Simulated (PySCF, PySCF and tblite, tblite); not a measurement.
**nido-2,3-C2B4H8 (F for H, site c on C) (C2H7B4F): a path driven as a shift of bonds, and NMR exchange**

How fast is a shift of bonds in nido-2,3-C2B4H8 (F for H, site c on C) (C2H7B4F), and when do the exchanging lines merge?

Computed with tblite 0.8.0 (tight binding) and PySCF 2.14.0 (DFT, with response routines of our own); each step states its level. Atoms count from 0 throughout.

## 1. The starting structure

14 atoms, charge 0, multiplicity 1; geometry from: force field or distance geometry start.

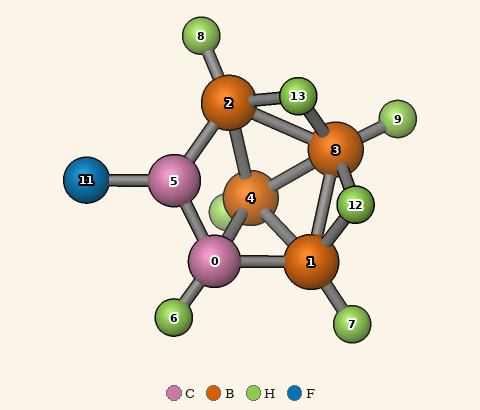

The starting geometry (carbon pink, boron orange, hydrogen green, fluorine blue), atoms numbered.

## 2. GFN2-xTB relaxation, start minimum

What the job is given:

```
{"job": {"xc": "GFN2-xTB", "basis": "xTB", "kind": "relax"}, "charge": 0, "multiplicity": 1}
C     -0.827800    -1.116200    -0.073400
B     -1.148600     0.050700     0.847000
B      0.921900     0.425300    -0.985600
B      0.082000     1.307100     0.371000
B      0.599400    -0.314700     0.648900
C      0.174200    -0.898400    -1.029200
H     -1.185600    -2.126300     0.054500
H     -1.824400    -0.026800     1.804800
H      1.924800     0.632800    -1.544600
H      0.405600     2.282300     0.927700
H      1.340400    -0.896200     1.323400
F      0.628900    -1.993200    -1.705800
H     -1.248300     1.214900     0.304900
H      0.156600     1.458200    -0.965600
```

Run with:

```bash
$ OMP_NUM_THREADS=1 python ens_run.py task.json out
```

This one command runs the whole study; its stages follow in the order run.

What it wrote:

```text
step      E/eV     max force
  0    -475.16942    0.368
  1    -475.17384    0.129
  2    -475.17481    0.072
  3    -475.17560    0.059
  4    -475.17592    0.033
  5    -475.17604    0.028
  6    -475.17611    0.022
  7    -475.17618    0.024
  8    -475.17621    0.015
  9    -475.17623    0.009
 10    -475.17624    0.009
 11    -475.17625    0.012
 12    -475.17626    0.009
 13    -475.17627    0.004
 14    -475.17627    0.004
 15    -475.17627    0.005
 16    -475.17627    0.004
 17    -475.17627    0.003
```

Hardware: 1 thread of Arm Neoverse N1, shared host.

The energy fell by 0.007 eV, and the atoms moved 0.01 Å (root mean square).

## 3. Relaxed scan, to the middle

What the job is given:

```
{"job": {"xc": "GFN2-xTB", "basis": "xTB", "coordinate": [["d", [12, 3], 1], ["d", [7, 3], -1]], "kind": "drive"}, "charge": 0, "multiplicity": 1}
C     -0.836843    -1.112545    -0.072657
B     -1.143376     0.047762     0.856447
B      0.914033     0.428635    -0.988297
B      0.083730     1.299535     0.379889
B      0.599702    -0.313489     0.642088
C      0.179210    -0.897520    -1.026218
H     -1.187862    -2.128302     0.058464
H     -1.829531    -0.029350     1.800527
H      1.922503     0.633307    -1.543171
H      0.410543     2.283833     0.923495
H      1.341696    -0.895328     1.326369
F      0.632317    -1.989780    -1.707698
H     -1.242755     1.213796     0.292983
H      0.155957     1.458993    -0.964367
```

What it wrote:

```text
point  coordinate     E/eV
  0     -1.254     -475.15539
  1     -1.104     -475.10602
  2     -0.945     -475.05497
  3     -0.788     -475.01484
  4     -0.636     -474.97305
  5     -0.487     -474.91803
  6     -0.340     -474.84337
  7     -0.193     -474.74513
  8     -0.048     -474.62082
```

Hardware: 1 thread of Arm Neoverse N1, shared host.

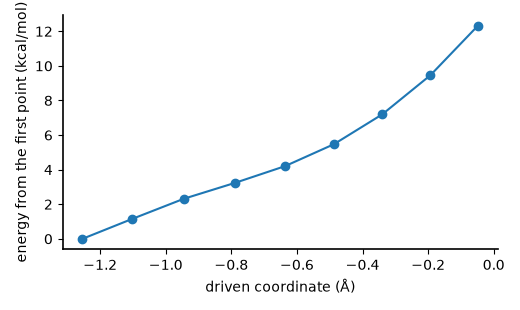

Energy along the scan.

## 4. Relaxed scan, from the middle, back

What the job is given:

```
{"job": {"xc": "GFN2-xTB", "basis": "xTB", "coordinate": [["d", [12, 3], 1], ["d", [7, 3], -1]], "kind": "drive"}, "charge": 0, "multiplicity": 1}
C     -0.767046    -1.100121    -0.047246
B     -1.213560     0.235750     0.702529
B      0.949110     0.466452    -0.996319
B      0.370188     1.251222     0.483248
B      0.589976    -0.341972     0.665107
C      0.189128    -0.876895    -1.036715
H     -1.139939    -2.102257     0.110953
H     -1.496604     0.153778     1.822957
H      1.909329     0.650419    -1.640482
H      0.656562     2.242681     1.026875
H      1.178312    -0.973908     1.448153
F      0.635678    -1.937207    -1.763143
H     -2.046910     0.807191     0.032148
H      0.207703     1.487690    -0.840008
```

What it wrote:

```text
point  coordinate     E/eV
  0     -0.233     -474.77467
  1     -0.375     -474.86340
  2     -0.519     -474.93096
  3     -0.664     -474.98152
  4     -0.811     -475.02034
  5     -0.964     -475.06029
  6     -1.117     -475.11106
  7     -1.263     -475.15768
```

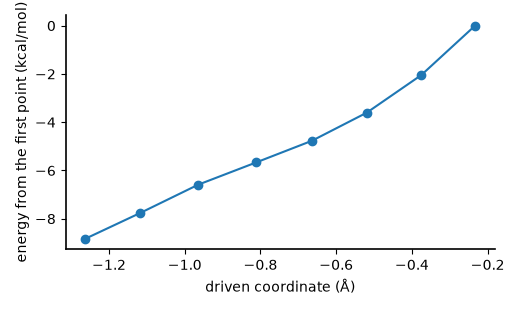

Energy along the scan.

## 5. Relaxed scan, from the middle, on

job is that of step 4.

What it wrote:

```text
point  coordinate     E/eV
  0      0.059     -474.51047
  1      0.261     -474.38671
  2      0.423     -474.33540
  3      0.587     -474.28627
  4      0.751     -474.24085
  5      0.917     -474.20477
  6      1.088     -474.18836
  7      1.252     -474.98039
```

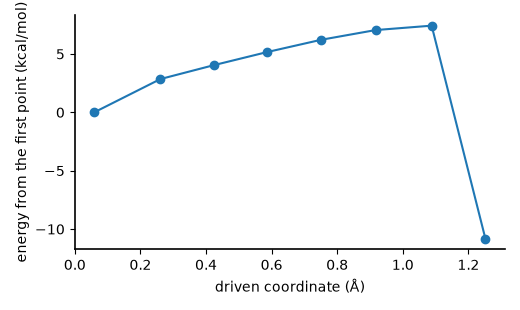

Energy along the scan.

## 6. Nudged elastic band, leg 1

What the job is given:

```
{"job": {"xc": "GFN2-xTB", "basis": "xTB", "kind": "neb"}, "charge": 0, "multiplicity": 1}
C     -0.836945    -1.114220    -0.078240
B     -1.143176     0.048116     0.848463
B      0.921796     0.420375    -0.989612
B      0.090001     1.295090     0.375483
B      0.599701    -0.319329     0.640327
C      0.182661    -0.903432    -1.029020
H     -1.191316    -2.128842     0.052922
H     -1.833648    -0.025938     1.789601
H      1.932834     0.621624    -1.541135
H      0.418864     2.278163     0.920059
H      1.337898    -0.902899     1.327261
F      0.634352    -1.997924    -1.707991
H     -1.236282     1.214133     0.283863
H      0.166990     1.453014    -0.968972
```

What it wrote:

```text
image   E - E0 / eV
  0       0.0000
  1       0.4008
  2       0.7449
  3       0.9863
  4       0.7593
  5       0.5156
  6       0.0000
```

Hardware: 1 thread of Arm Neoverse N1, shared host.

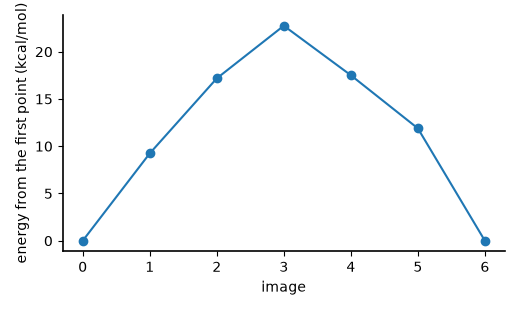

Energy along the band.

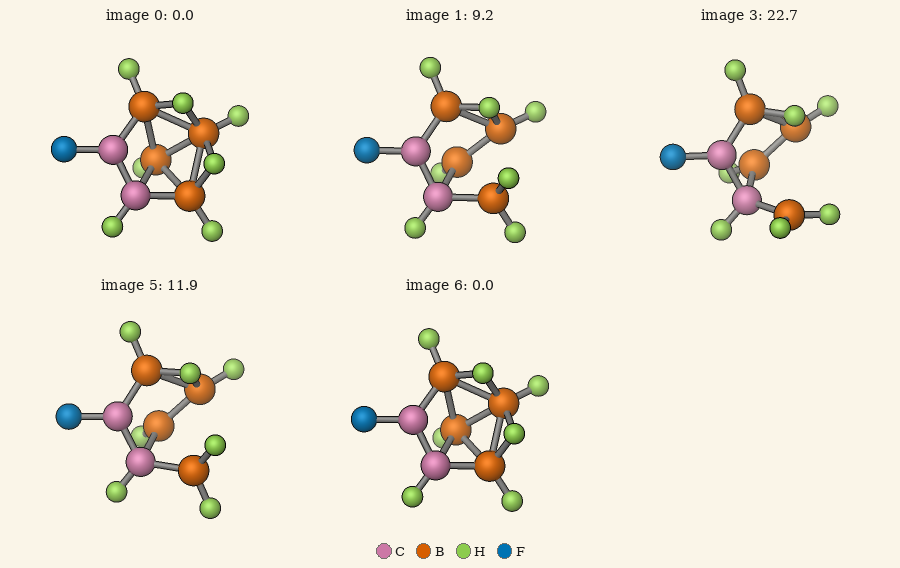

Images along the band, with energies in kcal/mol.

## 7. Saddle search, leg 1

What the job is given:

```
{"job": {"xc": "GFN2-xTB", "basis": "xTB", "kind": "saddle"}, "charge": 0, "multiplicity": 1}
C     -0.675474    -0.887216     0.246485
B     -1.945869    -0.001171     0.419918
B      0.908246     0.629290    -1.014093
B      1.011045     1.154036     0.673792
B      0.842131    -0.418511     0.787054
C      0.203032    -0.695144    -0.891376
H     -0.911701    -1.947067     0.377365
H     -2.023174     0.835633     1.234013
H      1.649807     0.938523    -1.862208
H      1.458094     2.104072     1.182759
H      1.553559    -1.269906     1.170847
F      0.519910    -1.794493    -1.620006
H     -2.865204    -0.204075    -0.279592
H      0.275598     1.556028    -0.424959
```

What it wrote:

```text
step      E/eV     max force
  0    -474.18993   0.0058
  1    -474.19007   0.0042
  2    -474.19007   0.0000
lowest wavenumbers (cm-1): -275.1 147.3 162.1 195.2 276.7 359.1
```

Hardware: 1 thread of Arm Neoverse N1, shared host.

Point group C1; 1 imaginary mode, 275i cm⁻¹, carried by H7, H12. Steps downhill from it reached both ends.

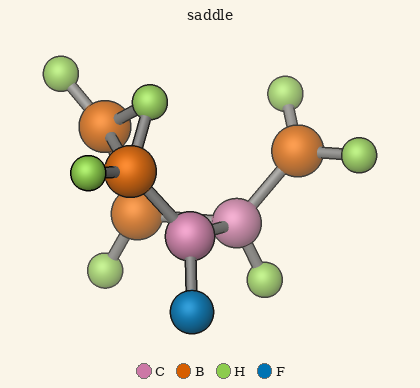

The saddle point.

## 8. DFT refinement, start: B3LYP-D3(BJ)/def2-SVP

What the job is given:

```
{"job": {"xc": "B3LYP", "basis": "def2-SVP", "kind": "refine"}, "charge": 0, "multiplicity": 1}
C     -0.836843    -1.112545    -0.072657
B     -1.143376     0.047762     0.856447
B      0.914033     0.428635    -0.988297
B      0.083730     1.299535     0.379889
B      0.599702    -0.313489     0.642088
C      0.179210    -0.897520    -1.026218
H     -1.187862    -2.128302     0.058464
H     -1.829531    -0.029350     1.800527
H      1.922503     0.633307    -1.543171
H      0.410543     2.283833     0.923495
H      1.341696    -0.895328     1.326369
F      0.632317    -1.989780    -1.707698
H     -1.242755     1.213796     0.292983
H      0.155957     1.458993    -0.964367
```

What it wrote:

```text
step      E/eV     max force
  0     -7604.99124   0.9850
  1     -7605.13246   0.3516
  2     -7605.14143   0.1506
  3     -7605.14453   0.0944
  4     -7605.14460   0.0548
  5     -7605.14506   0.0101
```

It took 96 s on 1 thread of Arm Neoverse N1, shared host; peak memory 0.56 GiB.

The energy fell by 0.154 eV, and the atoms moved 0.05 Å (root mean square).

**DFT refinement, saddle of leg 1: B3LYP-D3(BJ)/def2-SVP**

What the job is given:

```
{"job": {"xc": "B3LYP", "basis": "def2-SVP", "kind": "refine"}, "charge": 0, "multiplicity": 1}
C     -0.677005    -0.883510     0.244491
B     -1.952787    -0.006102     0.421612
B      0.910168     0.631340    -1.016589
B      1.017953     1.155859     0.670884
B      0.837924    -0.414802     0.790749
C      0.202976    -0.691818    -0.891965
H     -0.912330    -1.943734     0.375609
H     -2.040764     0.817566     1.247760
H      1.651758     0.937964    -1.865725
H      1.478277     2.102587     1.174294
H      1.546348    -1.267382     1.177612
F      0.523269    -1.792558    -1.617213
H     -2.867399    -0.205805    -0.285037
H      0.281613     1.560395    -0.426482
```

What it wrote:

```text
step      E/eV     max force
  0     -7602.41184   1.3868
  1     -7602.60003   0.5427
  2     -7602.63967   0.3550
  3     -7602.66718   0.2135
  4     -7602.67094   0.2977
  5     -7602.65362   0.5538
  6     -7602.67255   0.1275
  7     -7602.67198   0.1910
  8     -7602.67341   0.0947
  9     -7602.67417   0.2311
 10     -7602.67531   0.0625
 11     -7602.67884   0.0790
 12     -7602.68284   0.1024
 13     -7602.68636   0.1010
 14     -7602.69321   0.1511
 15     -7602.70267   0.1476
 16     -7602.71482   0.2136
 17     -7602.73101   0.2333
 18     -7602.72761   0.3011
 19     -7602.71735   0.1983
 20     -7602.70532   0.2948
 21     -7602.69370   0.3376
 22     -7602.68559   0.2159
 23     -7602.67550   0.2758
 24     -7602.66406   0.4571
```

Wall time 6.8 min (1 thread of Arm Neoverse N1, shared host); peak memory 0.58 GiB.

Diagnosis: The run ended before it met its thresholds. Numbers from the part that failed are no properties of the molecule.

[end of part 1 of 2]
